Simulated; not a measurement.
# V_N-V_Al in AlN (F-43m), charge 0, part 2 of 2

Aim: the structure, spin and electronic states of V_N-V_Al in AlN (F-43m) with charge 0. The model is a cell of 54 host atoms with 1 N and 1 Al taken out.

Plane-wave PAW DFT, r2SCAN, HSE06 and PBE0; relaxation and single points of a defect supercell.

So far: Starting point; Geometry, r2SCAN.

## (2) Geometry, r2SCAN (continued)

Level of this step: plane-wave PAW DFT, r2SCAN; relaxation of all atoms of a supercell; PAW set soft_1.

The steps of the relaxation:

| step | energy less that of the first step (eV) | largest force component (eV/Å) |
| --- | --- | --- |
| 1 | 0.0000 | 2.0936 |
| 2 | -1.5718 | 1.0758 |
| 3 | -2.1923 | 0.2487 |
| 4 | -2.2349 | 0.2830 |
| 5 | -2.2639 | 0.1608 |
| 6 | -2.2896 | 0.0742 |
| 7 | -2.2716 | 0.3440 |
| 8 | -2.2980 | 0.0491 |
| 9 | -2.3191 | 0.1716 |
| 10 | -2.0902 | 0.7472 |
| 11 | -2.3261 | 0.1819 |
| 12 | -2.3190 | 0.2439 |
| 13 | -2.3351 | 0.0254 |
| 14 | -2.3355 | 0.0148 |

Relaxation steps 7, 10, 12 were tried and not accepted.

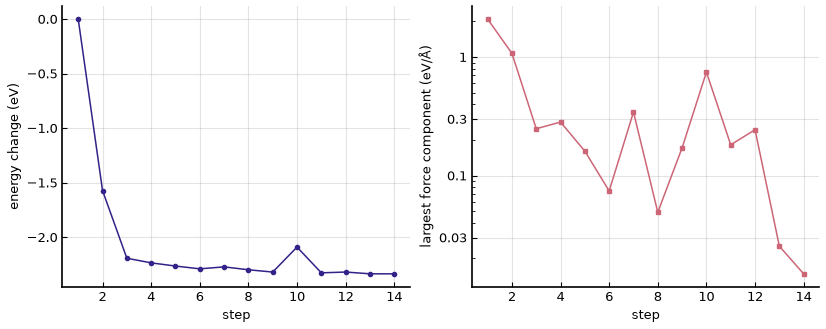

Energy and largest force along the relaxation.

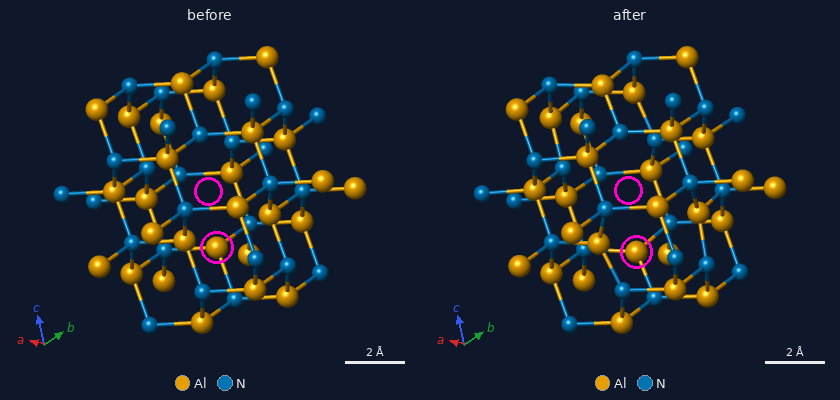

Before and after: the atoms that start within 5 Å of the centre. Al27, which moves most, is ringed if it is among them. A ring with no atom in it marks the empty centre.

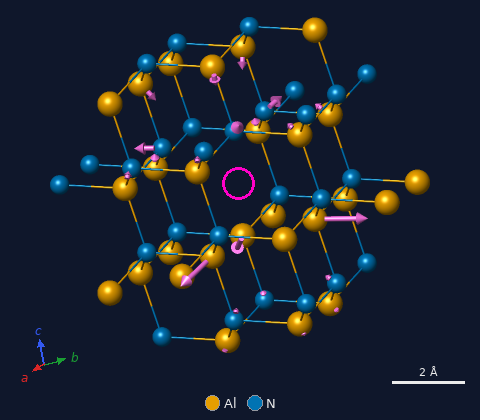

Displacements in the relaxation from the typed sites near the centre, exaggerated, the mean shift taken out; the longest in the cell stands for 0.33 Å. A ring marks the centre wherever it is empty.

The atoms that moved most (Å, from the sites as typed, ahead of the random displacement, the mean shift of all atoms taken out):

```csv
atom,dx,dy,dz,length
Al27,-0.185,-0.184,-0.204,0.331
Al43,-0.177,0.199,0.176,0.319
Al31,0.200,-0.175,0.174,0.318
N28,0.088,0.088,0.115,0.169
N24,-0.094,0.085,-0.078,0.149
N12,0.082,-0.095,-0.075,0.146
Al25,-0.069,-0.069,0.002,0.098
Al7,-0.067,-0.018,0.059,0.091
```

The largest force component ends at 0.0148 eV/Å, within the tolerance of 0.02 eV/Å. The energy fell by 2.34 eV, counted from the randomly displaced start.

Neighbours of the ideal centre at the end:

| atom | distance (Å) |
| --- | --- |
| N12 | 2.508 |
| N24 | 2.519 |
| N28 | 2.535 |
| Al31 | 2.667 |
| Al43 | 2.677 |
| Al27 | 2.679 |
| Al11 | 3.206 |
| Al23 | 3.211 |
| Al17 | 3.211 |
| Al33 | 3.220 |
| Al39 | 3.221 |
| N10 | 3.222 |
| Al45 | 3.225 |
| N22 | 3.227 |
| N16 | 3.231 |
| N38 | 3.240 |

## (3) Geometry, HSE06

A change of functional changes the forces, most of all where a carrier localises, so the structure is relaxed again under HSE06.

The input, q0.hrelax/input.yaml:

```yaml
crystal:
  checkpoint: "../q0.relax.run"
  host: checkpoint
basis:
  ecutwfc: 420
  xc_grid: 2
hamiltonian:
  xc: hse06
  pseudopotentials: { kind: paw, paw: { folder: soft_1 } }
kpoints:
  mp_grid: { grid: [1, 1, 1], shift: [0.25, 0.25, 0.25] }
scf:
  occupations: { method: fixed }
  max_iter: 100
output:
  forces: true
  charged_corrections:
    epsilon: 4.64
    static_epsilon: 8.51
    defect_position: [0.375, 0.375, 0.541667]
relax:
  f_tol: 0.03
  max_steps: 40
  escape_saddle: false
checkpoint:
  write: "../q0.hrelax.run"
  compress: false
  write_wavefunctions: true
  write_every: 100000
```

Run with:

```
dft run input.yaml --threads 8 --pin off --max-ram 18841MiB --backend cpu --events-out ev --progress --plain --runs-dir out
```

Numbers of over 12 decimals in the logs are rounded to 6 here.

What it wrote:

```text
[...]
Warning: kpoints.mp_grid.shift: disabling space-group detection — at a shift other than 0 and half a step a hybrid functional's run that is held to the crystal's symmetry can end above its lowest state, and by default nothing tells of it, so the full k-mesh [...]
crystal.checkpoint: the structure is that of <dir>, a `relax` run, at its step 14: its result, under r2scan at a charge of 0 e; 52 atoms read, 0 with a starting moment; this deck's functional is hse06; no density is read with it (checkpoint.read); [...]
exact exchange: scf.exx.singularity resolves to wigner_seitz, which cuts the screened interaction at the faces of the exchange supercell's Wigner-Seitz cell, so that each pair interacts once, at the shortest of its separations (the periodic images that this [...]
[...]
davidson cushion auto → on  (no smearing: the cushion is to keep the highest requested band from converging to the state above it; pin scf.eigensolver.cushion to override)
Crystal: 52 atoms, lattice volume = 563.102 Å³
Basis set: ecut = 420 eV, 10969 PW (Γ), exchange–correlation on 128×128×128 points (8 copies of the dense FFT grid, shifted against one another)
Bands: 156, of which v1, the nominal top of the filled ones, is band 104 counted from 1 (103 counted from 0)
Symmetry: 1 space group operations
k-points: 1
[...]
SCF iter   1: F=—  HF=-24062.479061 eV  |F-HF|=—  |Δ(HF+E_count)|=         —  Δρ=1.42e-1  dr2=1.45e2  ethr=1.00e-1  ⟨swp⟩=5.0  Hψ=620  notcnv=0
[...]
SCF iter  16: F=-24019.346777 eV  HF=-24019.346777 eV  |F-HF|=3.06e-9  |Δ(HF+E_count)|=   2.08e-8  Δρ=2.22e-6  dr2=2.14e-8  ethr=6.26e-11  ⟨swp⟩=4.0  Hψ=393  notcnv=0
SCF 1 converged in 16 iterations: F = -24019.346777 eV  dr2 = 2.14e-8
[...]
Exchange kernel: α = 0.2500, screened, ω = 0.2079 Å⁻¹, Wigner–Seitz truncation, v(0) = 812.2802 eV·Å³, q-mesh 1×1×1, nearest image of the exchange supercell L = 9.27 Å, pair-density grid 40×40×40, without the augmentation charges, whose exchange is taken in [...]
Frozen-core exchange: fock
[...]
SCF iter   9: F=-24031.074369 eV  HF=-24031.074372 eV  |F-HF|=3.59e-6  |Δ(HF+E_count)|=   1.30e-5  Δρ=1.60e-5  dr2=1.40e-5  ethr=2.41e-8  ⟨swp⟩=4.0  Hψ=407  notcnv=0
SCF 2 stopped early in 9 iterations: F = -24031.074369 eV  dr2 = 1.40e-5
  Residual-converged pass: ⟨swp⟩=4.0  Hψ=397  notcnv=0  max |occ|·‖R‖ = 5.9e-6 eV (tolerance 6.7e-6 eV)  dr2=1.40e-5  dr2_onsite=3.79e-8  max |Δocc| = 0.0e0
hybrid outer 1: dexx = +9.262e-2 eV, tail = 5.38e-5 eV
SCF iter   1: F=—  HF=-24031.074038 eV  |F-HF|=—  |Δ(HF+E_count)|=         —  Δρ=7.44e-5  dr2=5.01e-5  ethr=1.29e-7  ⟨swp⟩=6.0  Hψ=396  notcnv=0
[...]
SCF iter   4: F=-24031.074028 eV  HF=-24031.074028 eV  |F-HF|=6.18e-9  |Δ(HF+E_count)|=   2.14e-8  Δρ=1.70e-6  dr2=1.83e-8  ethr=6.92e-11  ⟨swp⟩=4.0  Hψ=380  notcnv=0
SCF 3 converged in 4 iterations: F = -24031.074028 eV  dr2 = 1.83e-8
[...]
hybrid outer 2: dexx = +7.602e-7 eV, tail = 4.04e-8 eV, Δε = 3.99e-3 eV (about 1.52e-4 eV left of the loop's levels), ΔF = 4.73e-3 eV/Å (tail 8.27e-4)
relax step   1: F+E_penalty+E_count = -24031.07402794 eV  Δ(F+E_penalty+E_count) = +0.000e0 eV  max|allowed force component| = 1.410e-1 eV/Å  Δτ_max = 0.0000 Å  (29 SCF iters, accepted)
[...]
relax step   2: F+E_penalty+E_count = -24031.08359243 eV  Δ(F+E_penalty+E_count) = -9.564e-3 eV  max|allowed force component| = 1.071e-1 eV/Å  Δτ_max = 0.0221 Å  (10 SCF iters, dr2 threshold 1.24e-6 eV, accepted)
[...]
relax step   3: F+E_penalty+E_count = -24031.08597548 eV  Δ(F+E_penalty+E_count) = -2.383e-3 eV  max|allowed force component| = 2.854e-2 eV/Å  Δτ_max = 0.0055 Å  (12 SCF iters, accepted)
hybrid SCF converged: 2 outer / 12 inner (+0 warm-up), last move |dexx| = 2.54e-8 eV, tail = 2.83e-8 eV
Stability not checked: this state was not tested for a lower state beside it, because the functional holds exact exchange (a hybrid, or Hartree-Fock), whose exchange loop this test does not read (fock_operator; see scf.lower_state_search)
Free energy (F): -24031.085975 eV
[...]
Internal energy: -24031.085975 eV  (E = F + TS)
E sigma→0 (E₀):  -24031.085975 eV
Fermi energy:    7.334348 eV
[...]
--- Forces (eV/Å), atoms counted from 1 ---
  atom   1  Al     0.00070991     0.00115894     0.00069341
  atom   2  N     -0.00424526    -0.00386068     0.00475340
  [... 8 atoms left out ...]
  atom  11  Al    -0.01797389    -0.00238892    -0.00334789
  atom  12  N      0.00051415     0.00140344    -0.00505756
  [... 4 atoms left out ...]
  atom  17  Al     0.00473237    -0.00545379     0.01521989
  [... 5 atoms left out ...]
  atom  23  Al    -0.00235007    -0.01681080    -0.00450467
  atom  24  N      0.00158302    -0.00308626    -0.00278929
  [... 2 atoms left out ...]
  atom  27  Al     0.00417572     0.00379042    -0.00274756
  atom  28  N      0.00586990     0.00483147    -0.00502478
  [... 2 atoms left out ...]
  atom  31  Al    -0.00120966    -0.00182860    -0.00259883
  [... 1 atom left out ...]
  atom  33  Al     0.00911291    -0.02171280     0.01076049
  [... 9 atoms left out ...]
  atom  43  Al    -0.00040977    -0.00147777    -0.00346802
  [... 9 atoms left out ...]
  max |Σ_I F_I| component: 6.20e-4 eV/Å
--- Band table (eV) ---
[...]
guard bands above this table: 15 of the run's 156 bands. The solve was not asked for them (output.publish_guard_bands: true or output.eigenvalues: true publishes all)
--- Relaxed structure (3 steps of the walk, 3 accepted, 0 SCFs on fresh bases) ---
  F+E_penalty+E_count = -24031.08597548 eV   max|allowed force component| = 2.854e-2 eV/Å
  atoms:
    - { symbol: Al, position: [0.001278, 0.000105, -0.001184] }
    - { symbol: N, position: [0.083463, 0.082312, 0.086125] }
    [... 8 atoms left out ...]
    - { symbol: Al, position: [0.001113, 0.332842, 0.673762] }
    - { symbol: N, position: [0.064401, 0.424109, 0.755122] }
    [... 4 atoms left out ...]
    - { symbol: Al, position: [0.000899, 0.659511, 0.673435] }
    [... 5 atoms left out ...]
    - { symbol: Al, position: [0.334025, -9.531617720048846e-5, 0.673817] }
    - { symbol: N, position: [0.425307, 0.063038, 0.755306] }
    [... 2 atoms left out ...]
    - { symbol: Al, position: [0.317303, 0.316127, 0.320217] }
    - { symbol: N, position: [0.425793, 0.424575, 0.754703] }
    [... 2 atoms left out ...]
    - { symbol: Al, position: [0.317643, 0.711800, 0.321033] }
    [... 1 atom left out ...]
    - { symbol: Al, position: [0.333588, 0.660145, 0.673049] }
    [... 9 atoms left out ...]
    - { symbol: Al, position: [0.713053, 0.316503, 0.320889] }
    [... 9 atoms left out ...]
```

Run time: 66 s. Hardware: 8 threads of Arm Neoverse V2, shared host; peak memory 1.2 GiB; 8 min of CPU time.

Step by step:

| step | energy less that of the first step (eV) | largest force component (eV/Å) |
| --- | --- | --- |
| 1 | 0.0000 | 0.1410 |
| 2 | -0.0096 | 0.1071 |
| 3 | -0.0119 | 0.0285 |

The atoms that moved most (Å):

```csv
atom,dx,dy,dz,length
Al31,0.015,-0.016,0.017,0.027
Al43,-0.014,0.016,0.016,0.027
Al27,-0.014,-0.014,-0.016,0.026
N28,-0.005,-0.005,-0.005,0.009
Al45,0.008,-0.002,-0.004,0.009
Al33,-0.003,0.007,-0.004,0.009
Al25,-0.003,-0.003,0.007,0.008
N26,0.005,0.005,0.000,0.007
```

The largest force component ends at 0.0285 eV/Å, within the tolerance of 0.03 eV/Å. The energy fell by 0.01 eV.

The atoms nearest to the centre after the run:

```csv
atom,distance (Å)
N12,2.511
N24,2.520
N28,2.527
Al31,2.693
Al43,2.702
Al27,2.703
Al11,3.209
Al17,3.211
Al23,3.214
Al33,3.218
Al39,3.222
N10,3.222
Al45,3.223
N22,3.227
N16,3.230
N38,3.239
```

## (4) Single point on the relaxed structure

Defect states can disperse in a cell of this size, so the energy is taken again at a 2×2×2 shifted mesh, on the relaxed structure. This run also reports how far each state near the gap is spread.

The sampling is now a 2×2×2 shifted mesh.

The input, q0.hyb/input.yaml:

```yaml
crystal:
  checkpoint: "../q0.hrelax.run"
  host: checkpoint
basis:
  ecutwfc: 420
  xc_grid: 2
hamiltonian:
  xc: hse06
  pseudopotentials: { kind: paw, paw: { folder: soft_1 } }
kpoints:
  mp_grid: { grid: [2, 2, 2], shift: [0.5, 0.5, 0.5] }
scf:
  occupations: { method: fixed }
  max_iter: 100
output:
  forces: true
  charged_corrections:
    epsilon: 4.64
    static_epsilon: 8.51
    defect_position: [0.375, 0.375, 0.541667]
  eigenvalues: true
  eigenstates: { localisation: true }
  populations: true
checkpoint:
  read: "../q0.hrelax.run"
  write: "../q0.hyb.run"
  compress: false
  write_wavefunctions: false
  write_every: 100000
```

What it wrote:

```text
[...]
Crystal: 52 atoms, lattice volume = 563.102 Å³
Basis set: ecut = 420 eV, 10969 PW (Γ), exchange–correlation on 128×128×128 points (8 copies of the dense FFT grid, shifted against one another)
Bands: 156, of which v1, the nominal top of the filled ones, is band 104 counted from 1 (103 counted from 0)
Symmetry: 1 space group operations
[...]
k-points: 4 of 8 (time reversal used)
[...]
Stability of the state it starts from, as read at its close in the unpolarized treatment: not read, because the functional holds exact exchange (a hybrid, or Hartree-Fock), whose exchange loop this test does not read (fock_operator)
[...]
SCF iter   7: F=-24021.643398 eV  HF=-24021.643399 eV  |F-HF|=5.14e-7  |Δ(HF+E_count)|=   3.78e-6  Δρ=4.58e-5  dr2=1.00e-5  ethr=4.92e-8  ⟨swp⟩=4.0  Hψ=1603  notcnv=0
SCF 1 stopped early in 7 iterations: F = -24021.643398 eV  dr2 = 1.00e-5
[...]
Frozen-core exchange: fock
[...]
[... 2 atoms left out ...]
  atom  27  Al     0.04958303     0.04941462     0.05360183
  atom  28  N     -0.10326190    -0.10456966    -0.12364577
  [... 2 atoms left out ...]
  atom  31  Al     0.03239463     0.04558138     0.02825525
  [... 1 atom left out ...]
  atom  33  Al     0.01678384     0.06133429     0.03241411
  [... 9 atoms left out ...]
  atom  43  Al     0.04714923     0.03209912     0.02709945
  [... 9 atoms left out ...]
  max |Σ_I F_I| component: 1.59e-4 eV/Å
--- Band table (eV) ---
[...]
[... further k-points left out ...]
--- Löwdin populations: 52 sites ---
  site symbol       q [e]
     0     Al      1.9061
     1      N      6.0237
  [... 8 atoms left out ...]
    10     Al      1.9054
    11      N      6.0659
  [... 4 atoms left out ...]
    16     Al      1.9056
  [... 5 atoms left out ...]
    22     Al      1.9053
    23      N      6.0660
  [... 2 atoms left out ...]
    26     Al      1.8503
    27      N      6.0650
  [... 2 atoms left out ...]
    30     Al      1.8494
  [... 1 atom left out ...]
    32     Al      1.9051
  [... 9 atoms left out ...]
    42     Al      1.8494
  [... 9 atoms left out ...]
  spilling = 0.008433 (of n_electrons = 208.000000)
[key lines of the parts left out:]
Free energy (F): -24033.179598 eV
Fermi energy:    7.283737 eV
```

The job ended after 2.4 min (8 threads; peak memory 7.4 GiB).

Under HSE06 at a 2×2×2 shifted mesh the largest force component on this structure is 0.14 eV/Å, so it isn't at rest in these settings.

States next to the filling edge at the first k-point, on the run's own zero (eigenstates.tsv). The participation number counts the atoms that a state is spread over, of 52; bands count from 0.

```
spin  band  energy (eV)  occupation  participation  largest share on  share
both    98        5.452        2.00           16.5               N28   0.18
both    99        5.452        2.00           15.4               N12   0.15
both   100        5.620        2.00           10.4               N28   0.23
both   101        5.801        2.00            6.4               N12   0.23
both   102        7.046        2.00            3.7               N28   0.48
both   103        7.270        2.00            3.8               N24   0.36
both   104        8.634        0.00            8.4              Al31   0.19
both   105       10.955        0.00           34.0              Al27   0.06
both   106       11.180        0.00           33.1               Al3   0.07
both   107       11.309        0.00           33.4              Al27   0.08
both   108       11.630        0.00           27.8              Al27   0.13
```

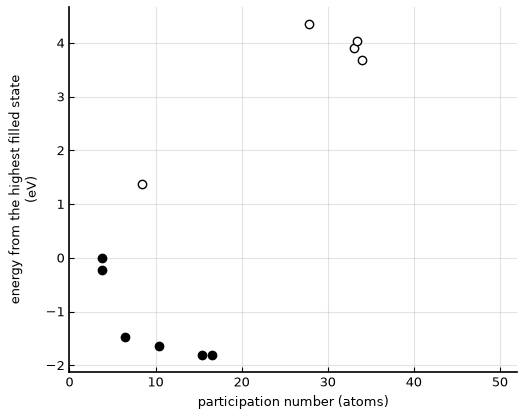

States next to the filling edge at the first k-point: energy against spread. Filled marks are occupied, open marks empty.

Under HSE06 at the first k-point of a 2×2×2 shifted mesh, the highest filled state is spread over 4 of 52 atoms, and the lowest empty one, 1.36 eV above it, is spread over 8 of 52 atoms.

Löwdin populations of the atoms near the centre, and their excess over far atoms of the same element, which can also hold differences between inequivalent host sites (the log counts sites from 0):

```csv
atom,distance from the centre (Å),electrons,excess
N12,2.51,6.066,0.034
N24,2.52,6.066,0.034
N28,2.53,6.065,0.033
Al31,2.69,1.849,-0.054
Al43,2.70,1.849,-0.054
Al27,2.70,1.850,-0.053
Al11,3.21,1.905,0.002
Al17,3.21,1.906,0.002
```

## (5) Single point on the relaxed structure, PBE0

PBE0 on the same structure is run to see how far the result rests on the functional.

q0.hyb2/input.yaml, as its differences from q0.hyb/input.yaml of step 4:

```diff
@@ -7,3 +7,3 @@
 hamiltonian:
-  xc: hse06
+  xc: pbe0
   pseudopotentials: { kind: paw, paw: { folder: soft_1 } }
@@ -21,7 +21,5 @@
   eigenvalues: true
-  eigenstates: { localisation: true }
-  populations: true
 checkpoint:
   read: "../q0.hrelax.run"
-  write: "../q0.hyb.run"
+  write: "../q0.hyb2.run"
   compress: false
```

What it wrote:

```text
[...]
Warning: checkpoint.read: hamiltonian.xc differs: saved hse06, current pbe0; the SCF iterates under this deck's functional from the saved state
Warning: checkpoint.read: where the exact-exchange loop starts from the saved orbitals it accepts no state on its first cycle, because this run solves another Hamiltonian than the state is shown to have been converged in: a small first step does not show that [...]
[...]
Crystal: 52 atoms, lattice volume = 563.102 Å³
Basis set: ecut = 420 eV, 10969 PW (Γ), exchange–correlation on 128×128×128 points (8 copies of the dense FFT grid, shifted against one another)
Bands: 156, of which v1, the nominal top of the filled ones, is band 104 counted from 1 (103 counted from 0)
Symmetry: 1 space group operations
[...]
k-points: 4 of 8 (time reversal used)
[...]
Internal energy: -24039.264716 eV  (E = F + TS)
E sigma→0 (E₀):  -24039.264716 eV
Fermi energy:    6.901169 eV
[...]
--- Forces (eV/Å), atoms counted from 1 ---
  atom   1  Al     0.04107028     0.04147060     0.03127188
  atom   2  N     -0.05123125    -0.05075234    -0.05250137
  [... 8 atoms left out ...]
  atom  11  Al    -0.03299248    -0.00805290     0.02328122
  atom  12  N     -0.12834455     0.02099994     0.04176806
  [... 4 atoms left out ...]
  atom  17  Al     0.05476828     0.01485966     0.10893585
  [... 5 atoms left out ...]
  atom  23  Al    -0.00790963    -0.03178092     0.02245412
  atom  24  N      0.02077540    -0.13263253     0.04448715
  [... 2 atoms left out ...]
  atom  27  Al     0.04174333     0.04161494     0.04042540
  atom  28  N     -0.09799587    -0.09931710    -0.11658905
  [... 2 atoms left out ...]
  atom  31  Al     0.04633461     0.03722530     0.03640048
  [... 1 atom left out ...]
  atom  33  Al     0.01034942     0.07210229     0.02202871
  [... 9 atoms left out ...]
  atom  43  Al     0.03879181     0.04603276     0.03520929
  [... 9 atoms left out ...]
  max |Σ_I F_I| component: 1.25e-4 eV/Å
--- Band table (eV) ---
[...]
[... further k-points left out ...]
[key lines of the parts left out:]
Free energy (F): -24039.264716 eV
```

Wall time 2.5 min (8 threads); peak memory 7.4 GiB.

Under PBE0 at a 2×2×2 shifted mesh the largest force component on this structure is 0.13 eV/Å, so it isn't at rest in these settings. Filled and empty levels lie 2.06 eV apart.

## (6) Summary of results

```
charge                                                                 : 0
total moment                                                           : none, the run has no spin polarisation
energy gained in the first finished relaxation of this state as set up : 2.34 eV, from the randomly displaced start
largest displacement from the ideal sites (HSE06)                      : 0.36 Å, counted against the far atoms
atoms nearest to the centre (HSE06)                                    : N 2.51, N 2.52, N 2.53, Al 2.69, Al 2.70, Al 2.70 Å
highest filled state at the first k-point                              : spread over 4 of 52 atoms
lowest empty state at the first k-point                                : 1.36 eV above it, spread over 8 of 52 atoms
```

At charge 0 the cell relaxes by 2.34 eV from its start (a figure that depends in part on that start) in its first finished relaxation; after the last one (HSE06) atoms stand up to 0.36 Å from the ideal sites; at the first k-point the highest filled state is spread over 4 of 52 atoms and the lowest empty one lies 1.36 eV above it. The energy fell by 2.335 eV from the randomly displaced start; against the sites as typed, Al27 ends farthest off, by 0.33 Å, once the mean shift is taken out. Under HSE06, from the first step to the last the energy fell by 0.012 eV, and the largest move was 0.027 Å (Al31). Under HSE06 at a 2×2×2 shifted mesh the largest force component on this structure is 0.14 eV/Å, so it isn't at rest in these settings. What this leaves open: the structures are those of HSE06; force components of up to 0.13 eV/Å remain in a run at the final settings.

[Logs are printed without paths, hosts, clocks, repeated set-up lines and the standing remarks that a program may print on its own settings, such as how far it seeks lower states.]

[Hosts, paths, dates, database ids (printed as entryN), source tags and the programs' standing remarks are cut or masked in the printed files.]

[A defect's name tells the site on which it was built; relaxed atoms can leave that site.]

[For some hosts the program warned that the k-mesh of the response run may be too coarse for force constants and the static dielectric constant; such warnings are not shown here.]
